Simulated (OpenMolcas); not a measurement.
**BOF (fluoro(oxo)borane), step by step**

Wanted: the energy (UHF/STO-3G), then the energy (CASSCF(6,6)/STO-3G), then a single-point energy (CASPT2(6,6)/STO-3G), then a single-point energy (SC-NEVPT2(6,6)/STO-3G) of BOF (fluoro(oxo)borane). 

Program for the calculation: OpenMolcas 26.06.

3 further runs of the same task are left out: 1 for a known fault of the program, 2 set aside as unsound or not needed.

## (1) Starting point

BOF: 3 atoms, total charge 0, spin state singlet. SMILES: `O=BF`. The B2–F3 distance was set to 2.564 Å, away from the relaxed value. At this shape a bond of the SMILES string is far longer than usual.

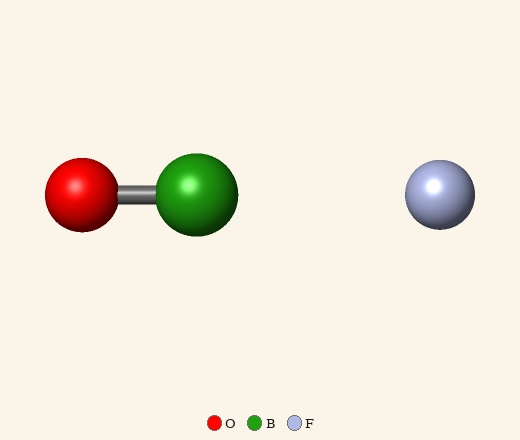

The structure, seen from a chosen angle (oxygen red, boron green, fluorine light blue).

## (2) A single-point energy at UHF/STO-3G (run 1)

input.xyz

```xyz
3

O      2.006820    -1.153512     0.979610
B      1.044020    -0.600012     0.509610
F     -1.003400     0.576800    -0.489800
```

step1.inp

```
* BFO Hartree-Fock
>>> EXPORT MOLCAS_PRINT=2

&GATEWAY
  BASLIB = $CurrDir
  COORD = input.xyz
  BASIS = STO-3G
  GROUP = NoSym

&SEWARD

&SCF
  UHF
  SCRAMBLE = 0.25
  PRORBITALS = 1 1
```

The basis set STO-3G is read from a file made from the Basis Set Exchange's data (not shown).

The run is started by

```sh
export MOLCAS_MEM=1860
pymolcas step1.inp > step1.log
```

Output:

```text
--- Start Module: gateway ---
[...]
--- Stop Module: gateway /rc=_RC_ALL_IS_WELL_ ---
--- Start Module: seward ---
[...]
      Basis functions           15
--- Stop Module: seward /rc=_RC_ALL_IS_WELL_ ---
--- Start Module: scf ---
[...]
       Convergence after  38 Iterations
[...]
::    Total SCF energy                               -196.1631368744
[...]
      Total spin, S                                     0.6894255435
[...]
      Total electronic charge=   22.000000
      Total            charge=   -0.000000
[...]
      Dipole Moment (debye):
      Origin of the operator (angstrom)=    0.5332   -0.3065    0.2603
                   X= -1.2902E+00               Y=  7.4172E-01               Z= -6.2983E-01           Total=  1.6160E+00
      Quadrupole Moment (debye*angstrom):
[...]
--- Stop Module: scf /rc=_RC_ALL_IS_WELL_ ---
[...]
```

Run time: 2.2 s. Hardware: 1 thread of Arm Neoverse V1, shared host; peak memory 0.37 GiB.

## (3) A single-point energy at CASSCF(6,6)/STO-3G (run 2)

input.xyz is that of step 2.

step2.inp

```
* BFO CASSCF

&GATEWAY
  BASLIB
  $CurrDir
  COORD
  input.xyz
  BASIS
  STO-3G
  GROUP
  NoSym

&SEWARD

&RASSCF
  FILEORB
  $CurrDir/step1.UnaOrb
  SPIN
  1
  NACTEL
  6 0 0
  INACTIVE
  8
  RAS2
  6
  ORBLISTING
  Nothing
  ORBAPPEAR
  Compact
```

The basis set STO-3G is read from a file made from the Basis Set Exchange's data (not shown).

The run is started by

```sh
export MOLCAS_MEM=1860
pymolcas step2.inp > step2.log
```

Output:

```text
--- Start Module: gateway ---
[...]
--- Stop Module: gateway /rc=_RC_ALL_IS_WELL_ ---
--- Start Module: seward ---
[...]
      Basis functions           15
--- Stop Module: seward /rc=_RC_ALL_IS_WELL_ ---
--- Start Module: rasscf ---
[...]
      Number of active orbitals                  6
[...]
      Spin quantum number                      0.0
[...]
      Active orbitals                            6
[...]
      Number of CSFs                           175
[...]
      Number of root(s) required                 1
[...]
      Convergence after 11 iterations
[...]
      printout of CI-coefficients larger than  0.05 for root  1
      energy=    -196.250516
      conf/sym  111111     Coeff  Weight
             1  222000  -0.78070 0.60950
            11  220200   0.54703 0.29924
            18  2udud0  -0.10211 0.01043
            26  u2du0d  -0.10211 0.01043
            31  202020   0.10645 0.01133
            39  ud20ud   0.09441 0.00891
[...]
      Natural orbitals and occupation numbers for root  1
      sym 1:   1.920228   1.920228   1.331548   0.668397   0.079800   0.079800
      ************************************************************************************************************************
      *                                                    Final results                                                     *
[...]
::    RASSCF root number  1 Total energy:   -196.25051636
[...]
      Total electronic charge=   22.000000
      Total            charge=   -0.000000
[...]
      Dipole Moment (debye):
      Origin of the operator (angstrom)=    0.5332   -0.3065    0.2603
                   X= -8.9415E-01               Y=  5.1404E-01               Z= -4.3649E-01           Total=  1.1199E+00
      Quadrupole Moment (debye*angstrom):
[...]
--- Stop Module: rasscf /rc=_RC_ALL_IS_WELL_ ---
[...]
```

Wall time 1.9 s (1 thread of Arm Neoverse V1, shared host); peak memory 0.37 GiB.

## (4) A single-point energy at CASPT2(6,6)/STO-3G (run 3)

input.xyz is that of step 3.

step3.input

```
>>> EXPORT MOLCAS_PRINT=2

&gateway
  baslib = $CurrDir
  coord = input.xyz
  basis = STO-3G
  group = NoSym

&seward

&rasscf
  fileorb = $CurrDir/step2.RasOrb
  spin = 1
  nactel = 6 0 0
  inactive = 8
  ras2 = 6
  orblisting = Nothing
  orbappear = Compact

&caspt2
  imaginary = 0.1
  frozen = 3
```

The basis set STO-3G is read from a file made from the Basis Set Exchange's data (not shown).

The run is started by

```sh
export MOLCAS_MEM=1860
pymolcas step3.input > step3.log
```

Output:

```text
--- Start Module: gateway ---

                                              &GATEWAY

                       available to each process: 1.9 GB of memory, 1 thread

 Basis Set     1 Label: O.STO-3G
 Basis set is read from library:.
 basistype.tbl is not found

 Basis Set     2 Label: B.STO-3G
 Basis set is read from library:.
 basistype.tbl is not found

 Basis Set     3 Label: F.STO-3G
 Basis set is read from library:.
 basistype.tbl is not found

++    Symmetry information:
      ---------------------

                    Character Table for C1

                             E
                    a        1  x, y, xy, Rz, z, xz, Ry, yz, Rx, I
--

++    Basis set information:
      ----------------------

      Basis set label: O.STO-3G.........

[... 116 lines left out ...]
      Nuclear repulsion energy =   36.94468176
[... 85 lines left out ...]
      Note: transformation to natural orbitals
[... 4 lines left out ...]
      conf/sym  111111     Coeff  Weight
[... 13 lines left out ...]
++    Final optimization conditions:
[... 16 lines left out ...]
::    RASSCF root number  1 Total energy:   -196.25051636
[... 42 lines left out ...]
      Natural orbitals for root   1 are written to the RASORB.1 file
[... 53 lines left out ...]
      Imaginary shift                            0.10
[... 11 lines left out ...]
++ CASPT2 computation for group   1

********************************************************************************
 Multi-State initialization phase begins for group   1
--------------------------------------------------------------------------------
********************************************************************************
 Compute H0 matrices for state    1
--------------------------------------------------------------------------------
--------------------------------------------------------------------------------
 H0 matrices have been computed.

********************************************************************************
  CASPT2 EQUATION SOLUTION
--------------------------------------------------------------------------------
 Invalid disk address                    -8
 I/O error in DaFile_checkarg
 Unit =                    45

--- Stop Module: caspt2 /rc=-6 ---

.########################.
.# Non-zero return code #.
.########################.

    Timing: Wall=1.50 User=1.12 System=0.37
```

Wall time 1.7 s (1 thread of Arm Neoverse V1, shared host); peak memory 0.37 GiB.

The job broke off with an error.

## (5) A single-point energy at SC-NEVPT2(6,6)/STO-3G (run 4)

input.xyz is that of step 4.

step4.input

```
>>> EXPORT MOLCAS_PRINT=2

&GATEWAY
  BASLIB = $CurrDir
  COORD = input.xyz
  BASIS = STO-3G
  GROUP = NoSym

&SEWARD

&RASSCF
  FILEORB = $CurrDir/step2.RasOrb
  SPIN = 1
  NACTEL = 6 0 0
  INACTIVE = 8
  RAS2 = 6
  ORBLISTING = Nothing
  ORBAPPEAR = Compact

&CASPT2
  SC-NEVPT2
  FROZEN = 3
```

The basis set STO-3G is read from a file made from the Basis Set Exchange's data (not shown).

The run is started by

```sh
export MOLCAS_MEM=1860
pymolcas step4.input > step4.log
```

Output:

```text
--- Start Module: gateway ---
[...]
--- Stop Module: gateway /rc=_RC_ALL_IS_WELL_ ---
[...]
      Basis functions           15
[...]
--- Start Module: rasscf ---
[...]
      Number of active orbitals                  6
[...]
      Spin quantum number                      0.0
[...]
      Active orbitals                            6
[...]
      Number of CSFs                           175
[...]
      Number of root(s) required                 1
[...]
      Convergence after  4 iterations
[...]
      printout of CI-coefficients larger than  0.05 for root  1
      energy=    -196.250516
      conf/sym  111111     Coeff  Weight
             1  222000  -0.78070 0.60950
            11  220200   0.54703 0.29924
            18  2udud0  -0.10180 0.01036
            26  u2du0d  -0.10180 0.01036
            31  202020   0.10588 0.01121
            39  ud20ud   0.09326 0.00870
[...]
      Natural orbitals and occupation numbers for root  1
      sym 1:   1.920227   1.920227   1.331549   0.668395   0.079801   0.079801
      ************************************************************************************************************************
      *                                                    Final results                                                     *
[...]
::    RASSCF root number  1 Total energy:   -196.25051636
[...]
      Total electronic charge=   22.000000
      Total            charge=   -0.000000
[...]
      Dipole Moment (debye):
      Origin of the operator (angstrom)=    0.5332   -0.3065    0.2603
                   X= -8.9415E-01               Y=  5.1404E-01               Z= -4.3649E-01           Total=  1.1199E+00
      Quadrupole Moment (debye*angstrom):
[...]
--- Stop Module: rasscf /rc=_RC_ALL_IS_WELL_ ---
--- Start Module: caspt2 ---
[...]
 ###    WARNING: User changed nr of frozen orbitals.                         ###
 ###############################################################################
[...]
      E2 (Variational):          -0.0338361264
[...]
      E2 (Variational):          -0.0335355335
      Total energy:            -196.2840518984
[...]
      Reference weight:           0.98648
[...]
::    SC-NEVPT2 Root  1     Total energy:   -196.28405190
[...]
--- Stop Module: caspt2 /rc=_RC_ALL_IS_WELL_ ---
[...]
```

Run time: 1.9 s. Hardware: 1 thread of Arm Neoverse V1, shared host; peak memory 0.37 GiB.

## (6) Outcome

```
                                                    quantity                value
                             run 1, UHF/STO-3G: total energy        -196.16314 Eh
                            run 1, UHF/STO-3G: dipole moment               1.62 D
                              run 1, UHF/STO-3G: HOMO energy            -10.61 eV
                              run 1, UHF/STO-3G: LUMO energy              5.77 eV
                            run 1, UHF/STO-3G: HOMO–LUMO gap             16.38 eV
                                     run 1, UHF/STO-3G: ⟨S²⟩                1.165
                     run 2, CASSCF(6,6)/STO-3G: total energy        -196.25052 Eh
   run 2, CASSCF(6,6)/STO-3G: dipole moment (CASSCF density)               1.12 D
                  run 4, SC-NEVPT2(6,6)/STO-3G: total energy        -196.28405 Eh
run 4, SC-NEVPT2(6,6)/STO-3G: dipole moment (CASSCF density)               1.12 D
                                   run 3, CASPT2(6,6)/STO-3G  no result (crashed)
```

What this shows: ⟨S²⟩ (run 1, UHF/STO-3G) is 1.16 where a pure singlet has 0.00: the reference is spin-contaminated. Mulliken charges (run 2, CASSCF(6,6)/STO-3G) run from -0.20 on O1 to +0.20 on B2. 1 of the 4 runs did not end normally.
